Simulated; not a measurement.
# BH5OSi: search for lower mean-field states, by script

Wanted for BH5OSi: a search for lower mean-field states.

All numbers are computed with an electronic-structure code through its Python package. Level of theory: Hartree-Fock/def2-SVP.

## Step 1: The structure

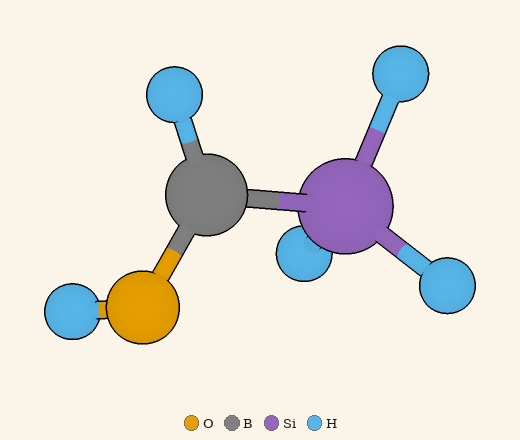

The starting structure, viewed from a chosen angle; oxygen amber, boron grey, silicon purple, hydrogen blue.

The script reads bh5osi.xyz:

```xyz
8

O    -1.57800    0.80360   -0.59110
B    -0.17800    0.74580   -0.49230
Si    0.58810   -0.59180    0.64840
H    -1.78690    0.26170   -1.36080
H     0.51980    1.48320   -1.11420
H     0.16670   -0.36470    2.04320
H     2.11280   -0.48140    0.60710
H     0.24760   -1.91360    0.20390
```

## Step 2: The script

Input file bh5osi_states.py:

```python
"""Does a wider search find a lower mean-field state of BH5OSi?"""

import dft as az
import numpy as np


def main() -> None:
    molecule = az.Crystal.molecule_from_extxyz("bh5osi.xyz")
    symbols = [site.symbol for site in molecule.cartesian_sites]

    start = np.array([site.position_ang for site in molecule.cartesian_sites])
    for factor in [1.0, 1.5]:
        xyz = (start - start.mean(axis=0)) * factor
        scaled = az.Crystal.molecule()
        for symbol, place in zip(symbols, xyz):
            scaled = scaled.atom(symbol, place.tolist())
        calc = scaled.calculation()
        calc = calc.basis(gaussian="def2-SVP")
        calc = calc.functional("hf").spin("collinear")
        for search in ("off", "standard"):
            try:
                data = calc.scf(lower_state_search=search).run().report
            except az.DftError as error:
                print(f"x{factor} search {search}: {type(error).__name__}")
                continue
            state = data["mean_field"]["state"]
            print(f"all distances x{factor}, search {search:8s} E = {data['free_energy_ev']:.5f} eV  <S^2> = {abs(state['spin_squared']):.3f}  other states met: {len(data['mean_field']['others'])}")


if __name__ == "__main__":
    main()
```

## Step 3: What the engine is handed

The engine receives this input (first run):

```yaml
crystal:
  periodic: [false, false, false]
  atoms:
    - { symbol: O, position_ang: [-1.5895125, 0.8107500000000001, -0.584125] }
    - { symbol: B, position_ang: [-0.18951250000000006, 0.75295, -0.485325] }
    - { symbol: Si, position_ang: [0.5765874999999999, -0.5846499999999999, 0.6553749999999999] }
    - { symbol: H, position_ang: [-1.7984125, 0.26885000000000003, -1.353825] }
    - { symbol: H, position_ang: [0.5082875, 1.49035, -1.1072250000000001] }
    - { symbol: H, position_ang: [0.15518749999999992, -0.35755, 2.0501750000000003] }
    - { symbol: H, position_ang: [2.1012874999999998, -0.47424999999999995, 0.6140749999999999] }
    - { symbol: H, position_ang: [0.23608749999999992, -1.90645, 0.210875] }
basis:
  gaussian:
    orbitals: def2-SVP
hamiltonian:
  xc: hf
magnetization:
  spin_polarized: true
scf:
  lower_state_search: "off"
```

## Step 4: The run

On the command line:

```bash
$ python bh5osi_states.py
```

What it wrote:

```text
all distances x1.0, search off      E = -10645.36267 eV  <S^2> = 0.000  other states met: 0
all distances x1.0, search standard E = -10645.36267 eV  <S^2> = 0.000  other states met: 0
all distances x1.5, search off      E = -10628.16196 eV  <S^2> = 0.000  other states met: 0
all distances x1.5, search standard E = -10629.67101 eV  <S^2> = 2.165  other states met: 12
```

It took 12 s on 1 thread of Arm Neoverse V1, shared host; peak memory 0.22 GiB.

## Step 5: What changed from run to run

The engine's inputs for the other runs:

Run 2, against run 1:

```diff
@@ -20 +20 @@
-  lower_state_search: "off"
+  lower_state_search: standard
```

Run 3, against run 1:

```diff
@@ -4,8 +4,8 @@
-    - { symbol: O, position_ang: [-1.5895125, 0.8107500000000001, -0.584125] }
-    - { symbol: B, position_ang: [-0.18951250000000006, 0.75295, -0.485325] }
-    - { symbol: Si, position_ang: [0.5765874999999999, -0.5846499999999999, 0.6553749999999999] }
-    - { symbol: H, position_ang: [-1.7984125, 0.26885000000000003, -1.353825] }
-    - { symbol: H, position_ang: [0.5082875, 1.49035, -1.1072250000000001] }
-    - { symbol: H, position_ang: [0.15518749999999992, -0.35755, 2.0501750000000003] }
-    - { symbol: H, position_ang: [2.1012874999999998, -0.47424999999999995, 0.6140749999999999] }
-    - { symbol: H, position_ang: [0.23608749999999992, -1.90645, 0.210875] }
+    - { symbol: O, position_ang: [-2.3842687500000004, 1.2161250000000001, -0.8761875] }
+    - { symbol: B, position_ang: [-0.28426875000000007, 1.129425, -0.7279875] }
+    - { symbol: Si, position_ang: [0.8648812499999998, -0.8769749999999998, 0.9830625] }
+    - { symbol: H, position_ang: [-2.69761875, 0.40327500000000005, -2.0307375] }
+    - { symbol: H, position_ang: [0.76243125, 2.235525, -1.6608375000000002] }
+    - { symbol: H, position_ang: [0.23278124999999988, -0.5363249999999999, 3.0752625000000005] }
+    - { symbol: H, position_ang: [3.1519312499999996, -0.7113749999999999, 0.9211124999999999] }
+    - { symbol: H, position_ang: [0.3541312499999999, -2.859675, 0.3163125] }
```

Run 4, against run 1:

```diff
@@ -4,8 +4,8 @@
-    - { symbol: O, position_ang: [-1.5895125, 0.8107500000000001, -0.584125] }
-    - { symbol: B, position_ang: [-0.18951250000000006, 0.75295, -0.485325] }
-    - { symbol: Si, position_ang: [0.5765874999999999, -0.5846499999999999, 0.6553749999999999] }
-    - { symbol: H, position_ang: [-1.7984125, 0.26885000000000003, -1.353825] }
-    - { symbol: H, position_ang: [0.5082875, 1.49035, -1.1072250000000001] }
-    - { symbol: H, position_ang: [0.15518749999999992, -0.35755, 2.0501750000000003] }
-    - { symbol: H, position_ang: [2.1012874999999998, -0.47424999999999995, 0.6140749999999999] }
-    - { symbol: H, position_ang: [0.23608749999999992, -1.90645, 0.210875] }
+    - { symbol: O, position_ang: [-2.3842687500000004, 1.2161250000000001, -0.8761875] }
+    - { symbol: B, position_ang: [-0.28426875000000007, 1.129425, -0.7279875] }
+    - { symbol: Si, position_ang: [0.8648812499999998, -0.8769749999999998, 0.9830625] }
+    - { symbol: H, position_ang: [-2.69761875, 0.40327500000000005, -2.0307375] }
+    - { symbol: H, position_ang: [0.76243125, 2.235525, -1.6608375000000002] }
+    - { symbol: H, position_ang: [0.23278124999999988, -0.5363249999999999, 3.0752625000000005] }
+    - { symbol: H, position_ang: [3.1519312499999996, -0.7113749999999999, 0.9211124999999999] }
+    - { symbol: H, position_ang: [0.3541312499999999, -2.859675, 0.3163125] }
@@ -20 +20 @@
-  lower_state_search: "off"
+  lower_state_search: standard
```

## Step 6: What each run gave

From the records of these 4 runs:

```
run    search  energy from run 1 (eV)  <S²>  SCF cycles  CPU time (s)
  1       off                  0.0000  0.00          11          0.42
  2  standard                  0.0000  0.00          11          0.55
  3       off                 17.2007  0.00          15          0.41
  4  standard                 15.6917  2.17         512            10
```

## Step 7: Summary of results

| quantity | value |
| --- | --- |
| lower state found by the search | 1.509 eV lower at distances × 1.5 |
| runs compared | 4 |

**Reading.** Where bonds are stretched, a single start can end above the lowest mean-field state, which breaks spin symmetry. The dearest, run 4, took some 20 times as long as run 3. The count of other states can hold repeated and symmetry-equivalent ends of the search; scaling all distances is a test, and for more than two atoms no physical path. The geometry comes from a force field and isn't relaxed at this level.
